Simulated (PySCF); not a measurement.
C3H6N2Si

```xyz
12

N     3.3984    0.5032   -0.4759
C     2.3580    0.4089   -0.0056
Si    0.6593    0.2520    0.7529
C    -0.7729    0.9951   -0.2818
N    -1.4700   -0.2941   -0.2177
C    -0.3872   -1.2245    0.1203
H     0.7547    0.5268    2.1823
H    -1.3802    1.7902    0.1535
H    -0.4864    1.3036   -1.2953
H    -1.9911   -0.5361   -1.0518
H     0.0439   -1.7493   -0.7418
H    -0.7253   -1.9765    0.8349
```

Geometry: GFN2-xTB.

Computed with PBE0/pcSseg-1, SCF density, gas phase, non-relativistic in PySCF 2.14.0.

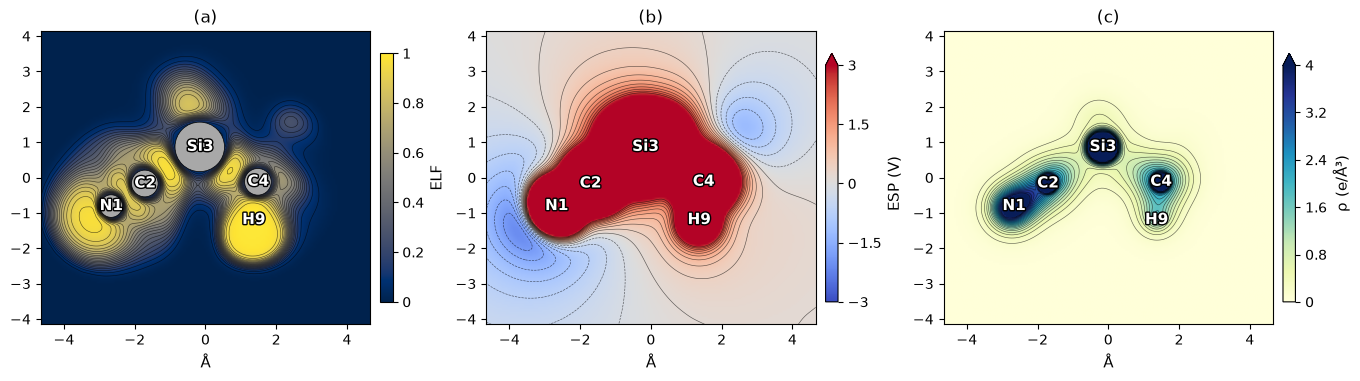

Figure 1. (a) ELF; (b) electrostatic potential; (c) total electron density on the plane of atoms C2, Si3 and C4. Grey discs cover the atomic cores in the ELF map.

> Describe what can be read from this map.

- The plane passes through N, C, Si and H nuclei.
- C–N (1.15 Å): the density is about 3.6 e/Å³ at the midpoint; the ELF peaks at about 0.90 between the atoms (a short, multiple covalent bond).
- C–Si (1.87 Å): ρ at the midpoint is about 0.89 e/Å³; the ELF peaks at about 1 between the atoms, as expected for localised, covalent bonding.
- C–Si (1.92 Å): the density is about 0.89 e/Å³ at the midpoint; the ELF peaks at about 0.95 between the atoms: a shared electron pair.
- C–H (1.10 Å): ρ is about 2 e/Å³ halfway; the ELF climbs to about 1 towards the hydrogen, as it does in any bond to H; an ordinary covalent bond to hydrogen.
- The ELF also peaks beside N1, away from the bonds: lone-pair regions.
- In this plane, outside the dense part of the molecule, the potential is most negative (−2.1 V) near N1.

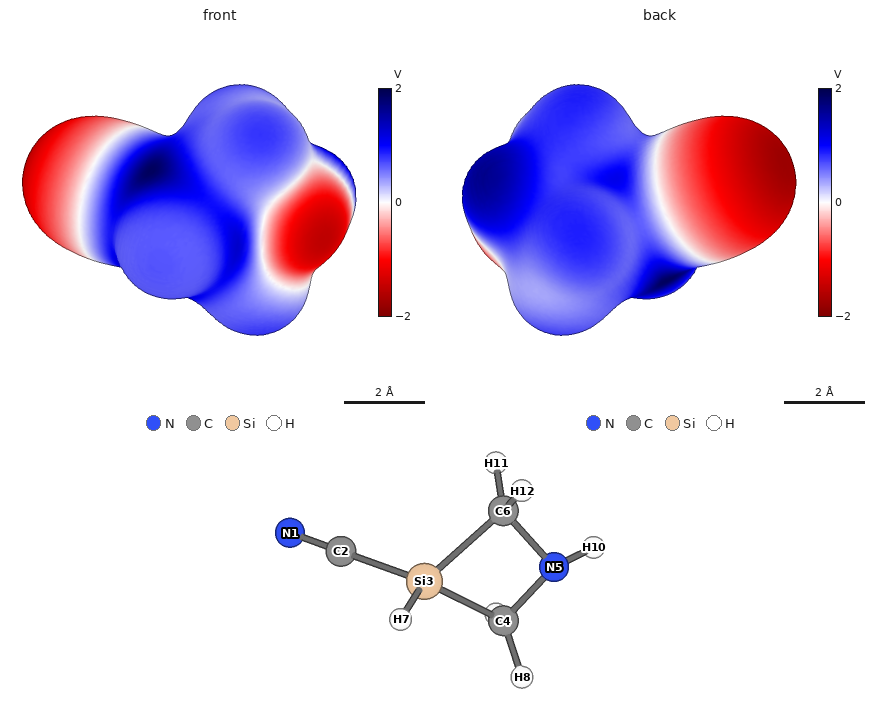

Figure 2. The molecular electrostatic potential painted on the density surface at 0.002 e/bohr³, seen from the front and from behind; red is negative and blue positive. The bare structure is drawn below in the same view.

> Which sites attract a positive test charge, and which a negative one?

A positive charge is drawn to the negative regions and a negative charge to the positive ones. The most negative region (about −1.7 V) lies over N1, the most positive (about +1.8 V) over Si3. N1 is a likely acceptor of a hydrogen bond.

> How polar is the molecule by this calculation?

Its dipole moment is 2.69 D.

Run time: the PBE0/pcSseg-1 NMR shielding run behind this (12 atoms in its input) took 30 s (wall time) on one thread of Arm Neoverse N1, with a peak memory of 0.67 GiB. The host was shared, so the time is rough.
